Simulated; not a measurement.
Geometry relaxation, with input and output: Ti₃Re (part 1 of 2)

The run: geometry relaxation of Ti₃Re (P6/mmm, 4 atoms in the cell). Method and program: DFT, r2SCAN, plane waves, PAW, no spin polarisation.

The structure was made by swapping elements on the sites of another compound; it need not be a known phase. Figures and captions count atoms from 1; the log counts them from 0 in places.

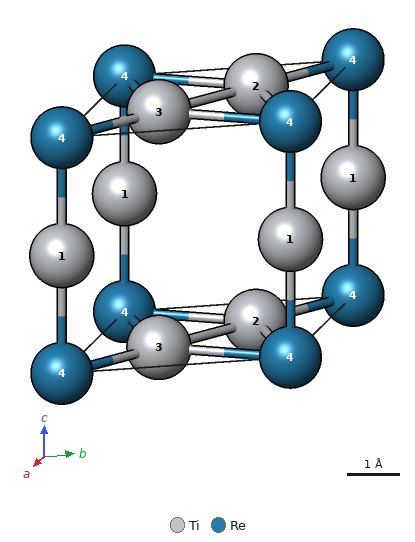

*The input geometry (ball-and-stick view of the cell of the calculation, seen slightly off an axis; atoms are numbered from 1 in the order of the input).*

Near neighbours in the crystal (not all of them lie inside the picture): Ti has 2 Re at 2.38 Å; Ti has 3 Re at 2.65 Å and 3 Ti at 2.65 Å; Re has 8 Ti at 2.38 to 2.65 Å.

## The input
```yaml
crystal:
  lattice:
    - [4.5855425713, 0.0, 0.0]
    - [-2.2927712856, 3.9711963568, 0.0]
    - [0.0, 0.0, 4.7514905886]
  atoms:
    - { symbol: Ti, position: [0.0, 0.0, 0.5] }
    - { symbol: Ti, position: [0.3333333333, 0.6666666667, 0.0] }
    - { symbol: Ti, position: [0.6666666667, 0.3333333333, 0.0] }
    - { symbol: Re, position: [0.0, 0.0, 0.0] }
basis:
  ecutwfc: 500
  xc_grid: 1
kpoints:
  mp_grid: { grid: [12, 12, 10] }
hamiltonian:
  xc: r2scan
scf:
  occupations: { method: gaussian, width: 0.1 }
output:
  forces: true
  eigenvalues: true
  stress: true
relax:
  adjacent_minimum: "off"
  f_tol: 0.01
  max_steps: 80
  cell: { stress_tol: 0.05 }
```

Launch command:
```bash
dft run input.yaml --threads 1 --pin off --max-ram 2560MiB --backend cpu --events-out ev --progress --plain --runs-dir out
```

## Output
```
Engine: dft, x86_64-unknown-linux-gnu
Pseudopotentials: kind: paw
Pseudopotential: Ti, paw, valence charge 12, recommended cutoff 500 eV (meta_gga), Ti.paw
Pseudopotential: Re, paw, valence charge 15, recommended cutoff 500 eV (meta_gga), Re.paw
Functional definition: r2SCAN
  parameter k0 = 0.174
  parameter k1 = 0.065
  parameter a1 = 4.9479
  exchange = r2scan_x(k0 = k0, k1 = k1, a1 = a1)
  correlation = r2scan_c
Crystal: 4 atoms, lattice volume = 86.525 Å³
Basis set: ecut = 500 eV, 2195 PW (Γ)
Bands: 31, of which v1, the nominal top of the filled ones, is band 26 counted from 1 (25 counted from 0)
Symmetry: 24 space group operations
Space group: P6/mmm (ITA 191), of the structure as read, at distance tolerance 4.4e-5 Å
k-points: 114 of 1440
Non-local potential: Ti, projectors of the file, l = 0: 3, l = 1: 2, l = 2: 3, l = 3: 1
Non-local potential: Re, projectors of the file, l = 0: 3, l = 1: 2, l = 2: 2, l = 3: 1
PAW form: soft (Blöchl's): semilocal exchange-correlation on the pseudo side does not see the compensation charge
PAW frozen core: Ti, regenerated for the run's functional (the file was generated under x = pbe(κ = 0.804, μ = 0.2195149727645171), c = pbe(β = 0.06672455060314922))
PAW frozen core: Re, regenerated for the run's functional (the file was generated under x = pbe(κ = 0.804, μ = 0.2195149727645171), c = pbe(β = 0.06672455060314922))
PAW one-centre angular grid: Ti, 590 points (default); XC on 160 Gauss nodes
PAW one-centre angular grid: Re, 590 points (default); XC on 160 Gauss nodes
Initial density: superposition of atomic densities (neutral atoms: chi_scale 0, normalization atom), corrected by the library's trained network
Initial wavefunctions: pseudopotential atomic-orbital guess
Functional: x = r2scan, c = r2scan; τ floored in thin density (d = 2e-4 eV/Å³)
SCF iter   1: F=—  HF=-18391.510535 eV  |F-HF|=—  |Δ(HF+E_count)|=         —  Δρ=2.97e-2  dr2=1.39e0  dr2_τ=2.55e-1  ethr=1.77e-3  ⟨swp⟩=4.1  Hψ=12441  notcnv=0
preconditioner: auto → Kerker (q_TF=auto, 2.498 Å⁻¹)  [metal: Δε(μ)=0.007 eV  Ē_g=3.458 eV  σ=0.100 eV  W_gap=0.04  n_scr=20 (ndim 8)  ℏωp=17.4 eV  f_vac=0.000  D(μ)=6.12/eV (n_scr^D=70)]
SCF iter   2: F=—  HF=-18391.479049 eV  |F-HF|=—  |Δ(HF+E_count)|=   3.15e-2  Δρ=1.64e-2  dr2=3.92e-1  dr2_τ=1.35e-1  ethr=1.77e-3  ⟨swp⟩=2.7  Hψ=6479  notcnv=0  defer=9
SCF iter   3: F=—  HF=-18391.458636 eV  |F-HF|=—  |Δ(HF+E_count)|=   2.04e-2  Δρ=6.25e-3  dr2=4.48e-2  dr2_τ=2.67e-3  ethr=7.69e-4  ⟨swp⟩=2.3  Hψ=5428  notcnv=0  defer=9
SCF iter   4: F=—  HF=-18391.459108 eV  |F-HF|=—  |Δ(HF+E_count)|=   4.72e-4  Δρ=3.40e-3  dr2=1.05e-2  dr2_τ=7.64e-4  ethr=8.79e-5  ⟨swp⟩=2.0  Hψ=4770  notcnv=0  defer=9
SCF iter   5: F=—  HF=-18391.462299 eV  |F-HF|=—  |Δ(HF+E_count)|=   3.19e-3  Δρ=1.37e-3  dr2=1.82e-3  dr2_τ=1.53e-4  ethr=2.06e-5  ⟨swp⟩=2.0  Hψ=4545  notcnv=0  defer=9
SCF iter   6: F=—  HF=-18391.462965 eV  |F-HF|=—  |Δ(HF+E_count)|=   6.66e-4  Δρ=3.73e-4  dr2=1.63e-4  dr2_τ=8.71e-6  ethr=3.57e-6  ⟨swp⟩=2.0  Hψ=4561  notcnv=0  defer=9
SCF iter   7: F=—  HF=-18391.463066 eV  |F-HF|=—  |Δ(HF+E_count)|=   1.02e-4  Δρ=8.27e-5  dr2=8.18e-6  dr2_τ=1.63e-7  ethr=3.20e-7  ⟨swp⟩=2.0  Hψ=4669  notcnv=0  defer=9
SCF iter   8: F=—  HF=-18391.463084 eV  |F-HF|=—  |Δ(HF+E_count)|=   1.77e-5  Δρ=3.98e-5  dr2=3.03e-6  dr2_τ=6.19e-8  ethr=1.60e-8  ⟨swp⟩=2.0  Hψ=4765  notcnv=0  defer=8
SCF iter   9: F=—  HF=-18391.463086 eV  |F-HF|=—  |Δ(HF+E_count)|=   1.42e-6  Δρ=1.28e-5  dr2=2.73e-7  dr2_τ=9.07e-9  ethr=5.93e-9  ⟨swp⟩=2.0  Hψ=4674  notcnv=0  defer=8
SCF iter  10: F=-18391.463086 eV  HF=-18391.463086 eV  |F-HF|=1.06e-8  |Δ(HF+E_count)|=   3.73e-7  Δρ=6.03e-6  dr2=5.15e-8  dr2_τ=2.85e-9  ethr=1.96e-10  ⟨swp⟩=7.6  Hψ=14502  notcnv=0
SCF 1 converged in 10 iterations: F = -18391.463086 eV  dr2 = 5.15e-8
  greatest PAW one-centre occupation: 1.001 electrons in one spin orbital (limit 2), on the Ti atom at site 2 (counted from 0), in its partial waves of l = 1
relax step   1: F+E_penalty+E_count = -18391.46308589 eV  Δ(F+E_penalty+E_count) = +0.000e0 eV  max|allowed force component| = 1.342e-16 eV/Å  Δτ_max = 0.0000 Å  P = -0.361 GPa  Ω = 86.525 Å³  (10 SCF iters, dr2 threshold 1.00e-7 eV, accepted)
Crystal: 4 atoms, lattice volume = 86.142 Å³
Initial density: handed on by an earlier stage of this run
Initial wavefunctions: those handed on with the density
iter 1 solved again at ethr=2.73e-6 eV; its pass at ethr=3.10e-3 eV (dr2=1.39e-3 eV) is discarded
SCF iter   1: F=—  HF=-18391.462786 eV  |F-HF|=—  |Δ(HF+E_count)|=         —  Δρ=8.67e-4  dr2=1.53e-3  dr2_τ=2.10e-3  ethr=2.73e-6  ⟨swp⟩=2.1  Hψ=18937  notcnv=0
preconditioner: auto → Kerker (q_TF=auto, 2.500 Å⁻¹)  [metal: Δε(μ)=0.007 eV  Ē_g=3.256 eV  σ=0.100 eV  W_gap=0.04  n_scr=20 (ndim 8)  ℏωp=17.4 eV  f_vac=0.000  D(μ)=5.79/eV (n_scr^D=70)]
SCF iter   2: F=—  HF=-18391.464574 eV  |F-HF|=—  |Δ(HF+E_count)|=   1.79e-3  Δρ=7.27e-4  dr2=7.06e-4  dr2_τ=1.04e-4  ethr=2.73e-6  ⟨swp⟩=2.0  Hψ=5115  notcnv=0
SCF iter   3: F=—  HF=-18391.464536 eV  |F-HF|=—  |Δ(HF+E_count)|=   3.86e-5  Δρ=3.19e-4  dr2=1.70e-4  dr2_τ=6.15e-6  ethr=1.38e-6  ⟨swp⟩=2.0  Hψ=4439  notcnv=0
SCF iter   4: F=—  HF=-18391.464533 eV  |F-HF|=—  |Δ(HF+E_count)|=   2.41e-6  Δρ=2.27e-4  dr2=8.91e-5  dr2_τ=8.47e-6  ethr=3.34e-7  ⟨swp⟩=2.0  Hψ=4306  notcnv=0
SCF iter   5: F=—  HF=-18391.464526 eV  |F-HF|=—  |Δ(HF+E_count)|=   7.05e-6  Δρ=7.05e-5  dr2=5.72e-6  dr2_τ=1.72e-7  ethr=1.75e-7  ⟨swp⟩=2.0  Hψ=4226  notcnv=0
SCF iter   6: F=—  HF=-18391.464527 eV  |F-HF|=—  |Δ(HF+E_count)|=   6.34e-7  Δρ=2.65e-5  dr2=1.71e-6  dr2_τ=1.88e-7  ethr=1.12e-8  ⟨swp⟩=2.4  Hψ=5781  notcnv=0
SCF iter   7: F=—  HF=-18391.464527 eV  |F-HF|=—  |Δ(HF+E_count)|=   3.68e-8  Δρ=1.74e-5  dr2=5.50e-7  dr2_τ=9.12e-9  ethr=3.35e-9  ⟨swp⟩=2.0  Hψ=4051  notcnv=0
SCF iter   8: F=-18391.464527 eV  HF=-18391.464527 eV  |F-HF|=4.76e-8  |Δ(HF+E_count)|=   1.82e-7  Δρ=6.19e-6  dr2=4.67e-8  dr2_τ=1.23e-9  ethr=7.84e-10  ⟨swp⟩=5.2  Hψ=12044  notcnv=0
SCF 2 converged in 8 iterations: F = -18391.464527 eV  dr2 = 4.67e-8
relax step   2: F+E_penalty+E_count = -18391.46452721 eV  Δ(F+E_penalty+E_count) = -1.441e-3 eV  max|allowed force component| = 1.110e-16 eV/Å  Δτ_max = 0.0000 Å  P = +0.130 GPa  Ω = 86.142 Å³  energy of the carried Pulay correction = +1.756e-4 eV  (8 SCF iters, dr2 threshold 4.00e-7 eV, accepted)
Crystal: 4 atoms, lattice volume = 86.264 Å³
iter 1 solved again at ethr=1.13e-6 eV; its pass at ethr=3.10e-3 eV (dr2=5.74e-4 eV) is discarded
SCF iter   1: F=—  HF=-18391.464399 eV  |F-HF|=—  |Δ(HF+E_count)|=         —  Δρ=4.99e-4  dr2=5.87e-4  dr2_τ=2.35e-4  ethr=1.13e-6  ⟨swp⟩=2.4  Hψ=18225  notcnv=0
preconditioner: auto → Kerker (q_TF=auto, 2.499 Å⁻¹)  [metal: Δε(μ)=0.008 eV  Ē_g=3.246 eV  σ=0.100 eV  W_gap=0.05  n_scr=20 (ndim 8)  ℏωp=17.4 eV  f_vac=0.000  D(μ)=5.80/eV (n_scr^D=70)]
SCF iter   2: F=—  HF=-18391.464628 eV  |F-HF|=—  |Δ(HF+E_count)|=   2.28e-4  Δρ=6.47e-4  dr2=6.42e-4  dr2_τ=4.11e-5  ethr=1.13e-6  ⟨swp⟩=2.0  Hψ=4578  notcnv=0
SCF iter   3: F=—  HF=-18391.464588 eV  |F-HF|=—  |Δ(HF+E_count)|=   3.99e-5  Δρ=1.68e-4  dr2=2.45e-5  dr2_τ=5.80e-7  ethr=1.13e-6  ⟨swp⟩=1.8  Hψ=3811  notcnv=0
SCF iter   4: F=—  HF=-18391.464583 eV  |F-HF|=—  |Δ(HF+E_count)|=   4.79e-6  Δρ=2.78e-5  dr2=1.99e-6  dr2_τ=9.96e-8  ethr=4.80e-8  ⟨swp⟩=2.0  Hψ=5676  notcnv=0
SCF iter   5: F=-18391.464583 eV  HF=-18391.464583 eV  |F-HF|=2.03e-8  |Δ(HF+E_count)|=   2.04e-8  Δρ=8.69e-6  dr2=1.14e-7  dr2_τ=5.76e-9  ethr=2.24e-10  ⟨swp⟩=4.0  Hψ=13383  notcnv=0
SCF 3 converged in 5 iterations: F = -18391.464583 eV  dr2 = 1.14e-7
relax step   3: F+E_penalty+E_count = -18391.46458290 eV  Δ(F+E_penalty+E_count) = -5.569e-5 eV  max|allowed force component| = 2.591e-16 eV/Å  Δτ_max = 0.0000 Å  P = -0.021 GPa  Ω = 86.264 Å³  energy of the carried Pulay correction = +1.304e-4 eV  (5 SCF iters, dr2 threshold 1.14e-7 eV, accepted)
Initial wavefunctions: pseudopotential atomic-orbital guess (no wavefunctions were taken with the density)
iter 1 solved again at ethr=1.82e-7 eV; its pass at ethr=3.10e-3 eV (dr2=9.28e-5 eV) is discarded
SCF iter   1: F=—  HF=-18391.464453 eV  |F-HF|=—  |Δ(HF+E_count)|=         —  Δρ=1.54e-5  dr2=1.31e-7  dr2_τ=1.65e-7  ethr=1.82e-7  ⟨swp⟩=3.9  Hψ=22839  notcnv=0
preconditioner: auto → Kerker (q_TF=auto, 2.499 Å⁻¹)  [metal: Δε(μ)=0.008 eV  Ē_g=3.247 eV  σ=0.100 eV  W_gap=0.05  n_scr=20 (ndim 8)  ℏωp=17.4 eV  f_vac=0.000  D(μ)=5.79/eV (n_scr^D=70)]
SCF iter   2: F=—  HF=-18391.464451 eV  |F-HF|=—  |Δ(HF+E_count)|=   1.56e-6  Δρ=9.14e-6  dr2=6.70e-8  dr2_τ=1.01e-8  ethr=2.56e-10  ⟨swp⟩=2.3  Hψ=6401  notcnv=0
SCF iter   3: F=—  HF=-18391.464451 eV  |F-HF|=—  |Δ(HF+E_count)|=   3.62e-8  Δρ=7.09e-6  dr2=9.82e-8  dr2_τ=9.52e-9  ethr=1.31e-10  ⟨swp⟩=2.0  Hψ=5364  notcnv=0
SCF iter   4: F=—  HF=-18391.464451 eV  |F-HF|=—  |Δ(HF+E_count)|=   2.55e-8  Δρ=3.27e-6  dr2=1.21e-8  dr2_τ=1.39e-9  ethr=1.31e-10  ⟨swp⟩=2.0  Hψ=4467  notcnv=0
SCF iter   5: F=—  HF=-18391.464451 eV  |F-HF|=—  |Δ(HF+E_count)|=   9.72e-9  Δρ=2.81e-6  dr2=1.41e-8  dr2_τ=5.70e-10  ethr=2.37e-11  ⟨swp⟩=2.0  Hψ=4532  notcnv=0
SCF iter   6: F=—  HF=-18391.464451 eV  |F-HF|=—  |Δ(HF+E_count)|=   8.52e-9  Δρ=1.24e-6  dr2=2.64e-9  dr2_τ=7.15e-11  ethr=2.37e-11  ⟨swp⟩=1.6  Hψ=3726  notcnv=0
SCF iter   7: F=—  HF=-18391.464451 eV  |F-HF|=—  |Δ(HF+E_count)|=   4.82e-9  Δρ=3.30e-7  dr2=1.25e-10  dr2_τ=1.33e-11  ethr=5.18e-12  ⟨swp⟩=2.0  Hψ=4517  notcnv=0
SCF iter   8: F=-18391.464451 eV  HF=-18391.464451 eV  |F-HF|=2.91e-10  |Δ(HF+E_count)|=   1.34e-9  Δρ=9.66e-8  dr2=1.49e-11  dr2_τ=1.31e-12  ethr=1.00e-12  ⟨swp⟩=5.3  Hψ=12090  notcnv=0
SCF 4 converged in 8 iterations: F = -18391.464451 eV  dr2 = 1.49e-11
relax step   4: F+E_penalty+E_count = -18391.46445110 eV  Δ(F+E_penalty+E_count) = +1.318e-4 eV  max|allowed force component| = 3.123e-16 eV/Å  Δτ_max = 0.0000 Å  P = -0.022 GPa  Ω = 86.264 Å³  stress off target by 3.45e-2 GPa  SCF on the basis re-selected at this cell (its energy is not comparable with the rows above)  (8 SCF iters)
```

Cost: the run behind this (4 atoms in its input) took 2 min on one thread of Intel Xeon Platinum 8375C (Ice Lake), with a peak memory of 0.65 GiB. The host was shared, so the time is rough. The program was a development build.
